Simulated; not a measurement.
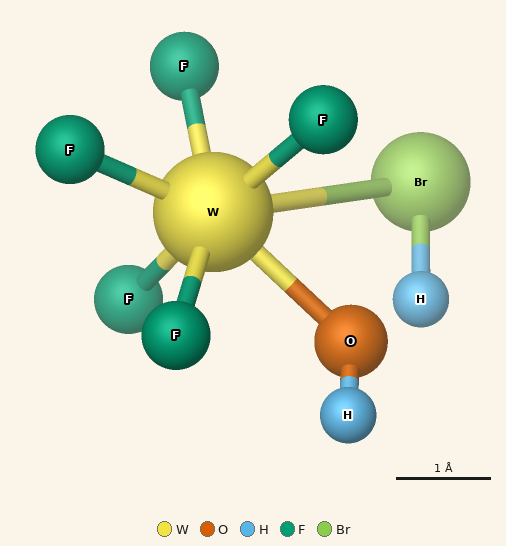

*The starting structure (ball-and-stick view, seen at a tilt). Sticks mark near contacts.*

Bond lengths as drawn: Br–H 1.59 Å, Br–W 3.09 Å, F–W 1.86 to 1.90 Å, H–O 0.98 Å and O–W 2.02 Å.

# Molecular dynamics of WH$_{2}$BrOF$_{5}$ (part 1 of 3)

WH$_{2}$BrOF$_{5}$, computed with RKS PBE/def2-SVP.

It belongs to a series of runs on one base structure; here: dynamics from the highest image of the converged band.

The input
```yaml
crystal:
  periodic: [false, false, false]
  atoms:
    - { symbol: W, position_ang: [0.111261, 0.039043, -0.006379] }
    - { symbol: O, position_ang: [-0.302208, 0.57495, 1.896394] }
    - { symbol: H, position_ang: [-1.199725, 0.402168, 2.250403] }
    - { symbol: F, position_ang: [1.71487, 0.134771, -0.968863] }
    - { symbol: F, position_ang: [-0.206302, 1.816239, -0.465192] }
    - { symbol: F, position_ang: [-1.710607, -0.418637, 0.272536] }
    - { symbol: F, position_ang: [0.720903, -1.588227, 0.666252] }
    - { symbol: F, position_ang: [-0.442623, -0.617662, -1.666599] }
    - { symbol: Br, position_ang: [2.332587, 1.25054, 1.773532] }
    - { symbol: H, position_ang: [0.866043, 1.035715, 2.346717] }
basis:
  gaussian: { orbitals: def2-SVP }
hamiltonian:
  xc: pbe
md:
  timestep: 0.5
  n_steps: 200
  ensemble: nve
  temperature: 300.0
  initial_velocities: maxwell_boltzmann
  seed: 5334
```

Machine: 4 threads of Arm Neoverse V2, 24 GiB of memory available, shared host.

Command:
```bash
dft run input.yaml --threads 4 --pin off --max-ram 5120MiB --backend cpu --events-out ev --progress --plain --runs-dir out
```

Output
```
Engine: dft, aarch64-unknown-linux-gnu
Functional definition: PBE
  parameter kappa = 0.804
  parameter beta = 0.06672455060314922
  exchange = pbe_x(kappa = kappa, mu = beta*pi^2/3)
  correlation = pbe_c(beta = beta)
1651 factors; their error is unknown
mean field evaluation 1: about -87481.8614 eV, gradient 9.7e1 eV
mean field evaluation 2: about -87209.4277 eV, gradient 3.3e2 eV
mean field evaluation 4: about -87496.0879 eV, gradient 3.9e1 eV
mean field evaluation 8: about -87498.6326 eV, gradient 9.4e-1 eV
mean field evaluation 16: about -87498.5100 eV, gradient 8.0e-3 eV
mean field -87498.51000945 eV, -3215.5109342272 hartree, gradient 6.6e-5 eV, S^2 0.000000; 0 other end points of the search recorded, 0 dependent functions left out
the calculation of the forces begins
reference -87498.51008006 eV, -3215.5109368218 hartree; 52, 52 occupied and 106, 106 virtual orbitals, 1651 factors
md step     0: t =     0.00 fs  T =   300.0 K  F+E_penalty+E_count = -87498.51000945 eV  E_kin = 0.310224 eV  conserved = -87498.19978546 eV  (33 SCF iters)
these checks for a lower state are left out or cut short: starts, cluster_reference, orbital_swaps, neighbouring_geometries, increment
1651 factors; their error is unknown
mean field -87498.50814491 eV, -3215.5108657066 hartree, gradient 1.6e-5 eV, S^2 0.000000; 0 other end points of the search recorded, 0 dependent functions left out
the calculation of the forces begins
reference -87498.50821552 eV, -3215.5108683014 hartree; 52, 52 occupied and 106, 106 virtual orbitals, 1651 factors
md step     1: t =     0.50 fs  T =   298.2 K  F+E_penalty+E_count = -87498.50814491 eV  E_kin = 0.308414 eV  conserved = -87498.19973069 eV  (33 SCF iters)
[... from here on the SCF iterations and repeated set-up lines of each step are left out, up to the last step ...]
md step     2: t =     1.00 fs  T =   292.2 K  F+E_penalty+E_count = -87498.50182272 eV  E_kin = 0.302164 eV  conserved = -87498.19965875 eV  (33 SCF iters)
md step     3: t =     1.50 fs  T =   282.8 K  F+E_penalty+E_count = -87498.49203792 eV  E_kin = 0.292454 eV  conserved = -87498.19958372 eV  (33 SCF iters)
md step     4: t =     2.00 fs  T =   271.1 K  F+E_penalty+E_count = -87498.47986330 eV  E_kin = 0.280345 eV  conserved = -87498.19951848 eV  (33 SCF iters)
md step     5: t =     2.50 fs  T =   258.0 K  F+E_penalty+E_count = -87498.46624608 eV  E_kin = 0.266776 eV  conserved = -87498.19947005 eV  (33 SCF iters)
md step     6: t =     3.00 fs  T =   244.1 K  F+E_penalty+E_count = -87498.45189828 eV  E_kin = 0.252462 eV  conserved = -87498.19943626 eV  (33 SCF iters)
md step     7: t =     3.50 fs  T =   230.1 K  F+E_penalty+E_count = -87498.43732256 eV  E_kin = 0.237913 eV  conserved = -87498.19940960 eV  (33 SCF iters)
md step     8: t =     4.00 fs  T =   216.2 K  F+E_penalty+E_count = -87498.42293112 eV  E_kin = 0.223551 eV  conserved = -87498.19938016 eV  (33 SCF iters)
md step     9: t =     4.50 fs  T =   202.9 K  F+E_penalty+E_count = -87498.40918252 eV  E_kin = 0.209839 eV  conserved = -87498.19934387 eV  (33 SCF iters)
md step    10: t =     5.00 fs  T =   190.8 K  F+E_penalty+E_count = -87498.39664577 eV  E_kin = 0.197343 eV  conserved = -87498.19930321 eV  (33 SCF iters)
md step    11: t =     5.50 fs  T =   180.5 K  F+E_penalty+E_count = -87498.38596231 eV  E_kin = 0.186696 eV  conserved = -87498.19926639 eV  (33 SCF iters)
md step    12: t =     6.00 fs  T =   172.6 K  F+E_penalty+E_count = -87498.37772015 eV  E_kin = 0.178476 eV  conserved = -87498.19924377 eV  (33 SCF iters)
md step    13: t =     6.50 fs  T =   167.3 K  F+E_penalty+E_count = -87498.37229154 eV  E_kin = 0.173045 eV  conserved = -87498.19924611 eV  (33 SCF iters)
md step    14: t =     7.00 fs  T =   164.8 K  F+E_penalty+E_count = -87498.36968181 eV  E_kin = 0.170403 eV  conserved = -87498.19927916 eV  (33 SCF iters)
md step    15: t =     7.50 fs  T =   164.5 K  F+E_penalty+E_count = -87498.36944038 eV  E_kin = 0.170096 eV  conserved = -87498.19934441 eV  (33 SCF iters)
md step    16: t =     8.00 fs  T =   165.6 K  F+E_penalty+E_count = -87498.37065028 eV  E_kin = 0.171213 eV  conserved = -87498.19943748 eV  (33 SCF iters)
md step    17: t =     8.50 fs  T =   166.8 K  F+E_penalty+E_count = -87498.37201178 eV  E_kin = 0.172464 eV  conserved = -87498.19954793 eV  (33 SCF iters)
md step    18: t =     9.00 fs  T =   166.7 K  F+E_penalty+E_count = -87498.37202392 eV  E_kin = 0.172365 eV  conserved = -87498.19965859 eV  (33 SCF iters)
md step    19: t =     9.50 fs  T =   163.9 K  F+E_penalty+E_count = -87498.36926746 eV  E_kin = 0.169523 eV  conserved = -87498.19974464 eV  (52 SCF iters)
md step    20: t =    10.00 fs  T =   157.6 K  F+E_penalty+E_count = -87498.36279079 eV  E_kin = 0.163016 eV  conserved = -87498.19977494 eV  (34 SCF iters)
md step    21: t =    10.50 fs  T =   147.8 K  F+E_penalty+E_count = -87498.35257099 eV  E_kin = 0.152853 eV  conserved = -87498.19971822 eV  (33 SCF iters)
md step    22: t =    11.00 fs  T =   135.8 K  F+E_penalty+E_count = -87498.33994234 eV  E_kin = 0.140383 eV  conserved = -87498.19955937 eV  (34 SCF iters)
md step    23: t =    11.50 fs  T =   124.2 K  F+E_penalty+E_count = -87498.32774682 eV  E_kin = 0.128424 eV  conserved = -87498.19932292 eV  (34 SCF iters)
md step    24: t =    12.00 fs  T =   116.8 K  F+E_penalty+E_count = -87498.31987847 eV  E_kin = 0.120790 eV  conserved = -87498.19908805 eV  (33 SCF iters)
md step    25: t =    12.50 fs  T =   117.1 K  F+E_penalty+E_count = -87498.32005948 eV  E_kin = 0.121096 eV  conserved = -87498.19896336 eV  (34 SCF iters)
md step    26: t =    13.00 fs  T =   126.9 K  F+E_penalty+E_count = -87498.33022590 eV  E_kin = 0.131201 eV  conserved = -87498.19902524 eV  (34 SCF iters)
md step    27: t =    13.50 fs  T =   145.2 K  F+E_penalty+E_count = -87498.34942136 eV  E_kin = 0.150160 eV  conserved = -87498.19926135 eV  (34 SCF iters)
md step    28: t =    14.00 fs  T =   168.7 K  F+E_penalty+E_count = -87498.37399750 eV  E_kin = 0.174424 eV  conserved = -87498.19957365 eV  (35 SCF iters)
md step    29: t =    14.50 fs  T =   192.7 K  F+E_penalty+E_count = -87498.39906793 eV  E_kin = 0.199227 eV  conserved = -87498.19984113 eV  (33 SCF iters)
md step    30: t =    15.00 fs  T =   213.1 K  F+E_penalty+E_count = -87498.42031694 eV  E_kin = 0.220330 eV  conserved = -87498.19998717 eV  (34 SCF iters)
md step    31: t =    15.50 fs  T =   227.4 K  F+E_penalty+E_count = -87498.43519510 eV  E_kin = 0.235194 eV  conserved = -87498.20000123 eV  (33 SCF iters)
md step    32: t =    16.00 fs  T =   235.2 K  F+E_penalty+E_count = -87498.44314904 eV  E_kin = 0.243230 eV  conserved = -87498.19991924 eV  (33 SCF iters)
md step    33: t =    16.50 fs  T =   237.3 K  F+E_penalty+E_count = -87498.44513962 eV  E_kin = 0.245349 eV  conserved = -87498.19979073 eV  (33 SCF iters)
md step    34: t =    17.00 fs  T =   235.2 K  F+E_penalty+E_count = -87498.44291447 eV  E_kin = 0.243257 eV  conserved = -87498.19965712 eV  (34 SCF iters)
md step    35: t =    17.50 fs  T =   231.0 K  F+E_penalty+E_count = -87498.43837774 eV  E_kin = 0.238835 eV  conserved = -87498.19954268 eV  (33 SCF iters)
md step    36: t =    18.00 fs  T =   226.0 K  F+E_penalty+E_count = -87498.43320207 eV  E_kin = 0.233746 eV  conserved = -87498.19945576 eV  (33 SCF iters)
md step    37: t =    18.50 fs  T =   221.7 K  F+E_penalty+E_count = -87498.42867789 eV  E_kin = 0.229283 eV  conserved = -87498.19939446 eV  (33 SCF iters)
md step    38: t =    19.00 fs  T =   218.9 K  F+E_penalty+E_count = -87498.42572594 eV  E_kin = 0.226373 eV  conserved = -87498.19935251 eV  (33 SCF iters)
md step    39: t =    19.50 fs  T =   218.2 K  F+E_penalty+E_count = -87498.42498158 eV  E_kin = 0.225657 eV  conserved = -87498.19932414 eV  (33 SCF iters)
md step    40: t =    20.00 fs  T =   220.1 K  F+E_penalty+E_count = -87498.42687015 eV  E_kin = 0.227562 eV  conserved = -87498.19930842 eV  (34 SCF iters)
md step    41: t =    20.50 fs  T =   224.7 K  F+E_penalty+E_count = -87498.43161746 eV  E_kin = 0.232308 eV  conserved = -87498.19930925 eV  (34 SCF iters)
md step    42: t =    21.00 fs  T =   232.0 K  F+E_penalty+E_count = -87498.43918893 eV  E_kin = 0.239856 eV  conserved = -87498.19933261 eV  (34 SCF iters)
md step    43: t =    21.50 fs  T =   241.6 K  F+E_penalty+E_count = -87498.44919697 eV  E_kin = 0.249815 eV  conserved = -87498.19938214 eV  (34 SCF iters)
md step    44: t =    22.00 fs  T =   252.8 K  F+E_penalty+E_count = -87498.46084447 eV  E_kin = 0.261388 eV  conserved = -87498.19945624 eV  (34 SCF iters)
md step    45: t =    22.50 fs  T =   264.4 K  F+E_penalty+E_count = -87498.47295717 eV  E_kin = 0.273411 eV  conserved = -87498.19954658 eV  (33 SCF iters)
md step    46: t =    23.00 fs  T =   275.1 K  F+E_penalty+E_count = -87498.48411718 eV  E_kin = 0.284476 eV  conserved = -87498.19964105 eV  (33 SCF iters)
md step    47: t =    23.50 fs  T =   283.5 K  F+E_penalty+E_count = -87498.49285654 eV  E_kin = 0.293129 eV  conserved = -87498.19972737 eV  (33 SCF iters)
md step    48: t =    24.00 fs  T =   288.2 K  F+E_penalty+E_count = -87498.49785440 eV  E_kin = 0.298058 eV  conserved = -87498.19979595 eV  (33 SCF iters)
md step    49: t =    24.50 fs  T =   288.4 K  F+E_penalty+E_count = -87498.49809716 eV  E_kin = 0.298259 eV  conserved = -87498.19983845 eV  (33 SCF iters)
md step    50: t =    25.00 fs  T =   283.5 K  F+E_penalty+E_count = -87498.49300701 eV  E_kin = 0.293159 eV  conserved = -87498.19984820 eV  (33 SCF iters)
md step    51: t =    25.50 fs  T =   273.4 K  F+E_penalty+E_count = -87498.48255373 eV  E_kin = 0.282737 eV  conserved = -87498.19981649 eV  (66 SCF iters)
md step    52: t =    26.00 fs  T =   258.8 K  F+E_penalty+E_count = -87498.46737070 eV  E_kin = 0.267634 eV  conserved = -87498.19973709 eV  (34 SCF iters)
md step    53: t =    26.50 fs  T =   241.0 K  F+E_penalty+E_count = -87498.44883297 eV  E_kin = 0.249222 eV  conserved = -87498.19961104 eV  (33 SCF iters)
md step    54: t =    27.00 fs  T =   222.0 K  F+E_penalty+E_count = -87498.42901663 eV  E_kin = 0.229563 eV  conserved = -87498.19945389 eV  (33 SCF iters)
md step    55: t =    27.50 fs  T =   204.2 K  F+E_penalty+E_count = -87498.41044274 eV  E_kin = 0.211146 eV  conserved = -87498.19929695 eV  (33 SCF iters)
md step    56: t =    28.00 fs  T =   189.9 K  F+E_penalty+E_count = -87498.39559002 eV  E_kin = 0.196411 eV  conserved = -87498.19917929 eV  (35 SCF iters)
md step    57: t =    28.50 fs  T =   181.0 K  F+E_penalty+E_count = -87498.38630200 eV  E_kin = 0.187170 eV  conserved = -87498.19913210 eV  (34 SCF iters)
md step    58: t =    29.00 fs  T =   178.1 K  F+E_penalty+E_count = -87498.38332337 eV  E_kin = 0.184160 eV  conserved = -87498.19916341 eV  (35 SCF iters)
md step    59: t =    29.50 fs  T =   180.8 K  F+E_penalty+E_count = -87498.38617153 eV  E_kin = 0.186915 eV  conserved = -87498.19925696 eV  (34 SCF iters)
md step    60: t =    30.00 fs  T =   187.6 K  F+E_penalty+E_count = -87498.39336872 eV  E_kin = 0.193985 eV  conserved = -87498.19938363 eV  (33 SCF iters)
md step    61: t =    30.50 fs  T =   196.7 K  F+E_penalty+E_count = -87498.40288424 eV  E_kin = 0.203371 eV  conserved = -87498.19951317 eV  (33 SCF iters)
md step    62: t =    31.00 fs  T =   206.0 K  F+E_penalty+E_count = -87498.41260220 eV  E_kin = 0.212979 eV  conserved = -87498.19962309 eV  (34 SCF iters)
md step    63: t =    31.50 fs  T =   213.7 K  F+E_penalty+E_count = -87498.42069702 eV  E_kin = 0.220999 eV  conserved = -87498.19969763 eV  (33 SCF iters)
md step    64: t =    32.00 fs  T =   218.7 K  F+E_penalty+E_count = -87498.42589864 eV  E_kin = 0.226170 eV  conserved = -87498.19972827 eV  (33 SCF iters)
md step    65: t =    32.50 fs  T =   220.4 K  F+E_penalty+E_count = -87498.42764353 eV  E_kin = 0.227930 eV  conserved = -87498.19971364 eV  (33 SCF iters)
md step    66: t =    33.00 fs  T =   219.0 K  F+E_penalty+E_count = -87498.42610495 eV  E_kin = 0.226445 eV  conserved = -87498.19966022 eV  (33 SCF iters)
md step    67: t =    33.50 fs  T =   215.2 K  F+E_penalty+E_count = -87498.42209641 eV  E_kin = 0.222516 eV  conserved = -87498.19958045 eV  (33 SCF iters)
md step    68: t =    34.00 fs  T =   210.2 K  F+E_penalty+E_count = -87498.41687274 eV  E_kin = 0.217383 eV  conserved = -87498.19948985 eV  (33 SCF iters)
md step    69: t =    34.50 fs  T =   205.5 K  F+E_penalty+E_count = -87498.41187950 eV  E_kin = 0.212476 eV  conserved = -87498.19940321 eV  (33 SCF iters)
md step    70: t =    35.00 fs  T =   202.3 K  F+E_penalty+E_count = -87498.40851031 eV  E_kin = 0.209179 eV  conserved = -87498.19933151 eV  (33 SCF iters)
md step    71: t =    35.50 fs  T =   201.8 K  F+E_penalty+E_count = -87498.40791878 eV  E_kin = 0.208637 eV  conserved = -87498.19928180 eV  (33 SCF iters)
md step    72: t =    36.00 fs  T =   204.7 K  F+E_penalty+E_count = -87498.41090090 eV  E_kin = 0.211643 eV  conserved = -87498.19925748 eV  (33 SCF iters)
md step    73: t =    36.50 fs  T =   211.4 K  F+E_penalty+E_count = -87498.41783756 eV  E_kin = 0.218576 eV  conserved = -87498.19926113 eV  (33 SCF iters)
md step    74: t =    37.00 fs  T =   221.8 K  F+E_penalty+E_count = -87498.42865714 eV  E_kin = 0.229359 eV  conserved = -87498.19929825 eV  (33 SCF iters)
md step    75: t =    37.50 fs  T =   235.4 K  F+E_penalty+E_count = -87498.44276233 eV  E_kin = 0.243382 eV  conserved = -87498.19938017 eV  (33 SCF iters)
md step    76: t =    38.00 fs  T =   250.8 K  F+E_penalty+E_count = -87498.45888016 eV  E_kin = 0.259357 eV  conserved = -87498.19952268 eV  (33 SCF iters)
md step    77: t =    38.50 fs  T =   266.1 K  F+E_penalty+E_count = -87498.47486514 eV  E_kin = 0.275130 eV  conserved = -87498.19973491 eV  (33 SCF iters)
md step    78: t =    39.00 fs  T =   278.2 K  F+E_penalty+E_count = -87498.48762898 eV  E_kin = 0.287633 eV  conserved = -87498.19999606 eV  (33 SCF iters)
md step    79: t =    39.50 fs  T =   283.6 K  F+E_penalty+E_count = -87498.49353769 eV  E_kin = 0.293309 eV  conserved = -87498.20022895 eV  (33 SCF iters)
md step    80: t =    40.00 fs  T =   279.8 K  F+E_penalty+E_count = -87498.48963413 eV  E_kin = 0.289336 eV  conserved = -87498.20029774 eV  (33 SCF iters)
md step    81: t =    40.50 fs  T =   266.5 K  F+E_penalty+E_count = -87498.47563872 eV  E_kin = 0.275567 eV  conserved = -87498.20007176 eV  (33 SCF iters)
md step    82: t =    41.00 fs  T =   247.7 K  F+E_penalty+E_count = -87498.45571954 eV  E_kin = 0.256161 eV  conserved = -87498.19955828 eV  (33 SCF iters)
md step    83: t =    41.50 fs  T =   231.2 K  F+E_penalty+E_count = -87498.43811861 eV  E_kin = 0.239118 eV  conserved = -87498.19900082 eV  (34 SCF iters)
md step    84: t =    42.00 fs  T =   225.0 K  F+E_penalty+E_count = -87498.43140324 eV  E_kin = 0.232637 eV  conserved = -87498.19876626 eV  (34 SCF iters)
md step    85: t =    42.50 fs  T =   232.2 K  F+E_penalty+E_count = -87498.43912169 eV  E_kin = 0.240084 eV  conserved = -87498.19903726 eV  (33 SCF iters)
md step    86: t =    43.00 fs  T =   249.1 K  F+E_penalty+E_count = -87498.45720231 eV  E_kin = 0.257571 eV  conserved = -87498.19963170 eV  (34 SCF iters)
md step    87: t =    43.50 fs  T =   267.3 K  F+E_penalty+E_count = -87498.47656985 eV  E_kin = 0.276393 eV  conserved = -87498.20017695 eV  (34 SCF iters)
md step    88: t =    44.00 fs  T =   278.7 K  F+E_penalty+E_count = -87498.48859995 eV  E_kin = 0.288183 eV  conserved = -87498.20041687 eV  (33 SCF iters)
```

Run time: the PBE/def2-SVP dynamics run behind this (10 atoms in its input) took 8 min on 4 threads of Arm Neoverse V2. The machine was shared with other jobs. The program was a development build.
